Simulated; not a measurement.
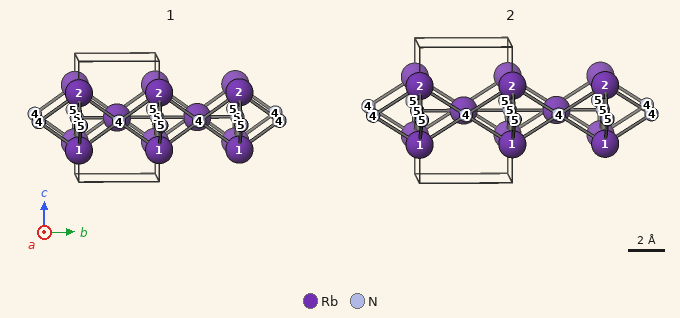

Two geometries of solid Rb3N2 (a generated structure, set up in P4/mmm) (coarse preliminary run), drawn at one scale. One is the start of a relaxation, the other its converged end. A ball-and-stick model of the cell of the calculation, repeated 1 × 2 × 1 with one cell outlined, seen from a free direction.

The calculation used DFT PBE, scalar-relativistic, plane waves, PAW. (plane-wave cutoff 420 eV; k-point mesh 4 × 4 × 4; occupations gaussian; smearing width 0.1 eV; no spin polarisation; cell and atoms relaxed; force threshold 0.04 eV/Å; at most 70 steps)

Which geometry has the lower energy?

Answer. Structure 2 is the relaxed one. After 7 accepted moves (9 points after the start) the energy has fallen by 234 meV per atom. The largest force component goes from 0.83 to 0.0011 eV/Å. Pressure: 7.26 GPa at the start and 0.06 GPa at the end. The SCF was repeated twice at an unchanged geometry on a basis and grid sized afresh for the cell, which shifted the energy by 26.8 meV per atom at most. The largest moves relative to the cell, 0.17 Å, are those of Rb atoms. N stays in place. Cell: a = b 4.517 → 5.224 Å (+15.7 %), c 6.814 → 7.681 Å (+12.7 %). Volume +50.8 %. Among the contacts that change: Rb–Rb 3.577 → 4.367 Å, Rb–Rb 3.580 → 4.049 Å, N–Rb 2.258 → 2.612 Å, N–Rb 2.778 → 3.093 Å. Bond angles that change, for instance: Rb–N–Rb 71.2° → 64.8°, N–Rb–N 108.8° → 115.2°, Rb–N–Rb 108.8° → 115.2°. The space group stays P4/mmm (No. 123). Cost: 54 s on 1 thread of Arm Neoverse V1 (shared host), peak memory 0.42 GiB.
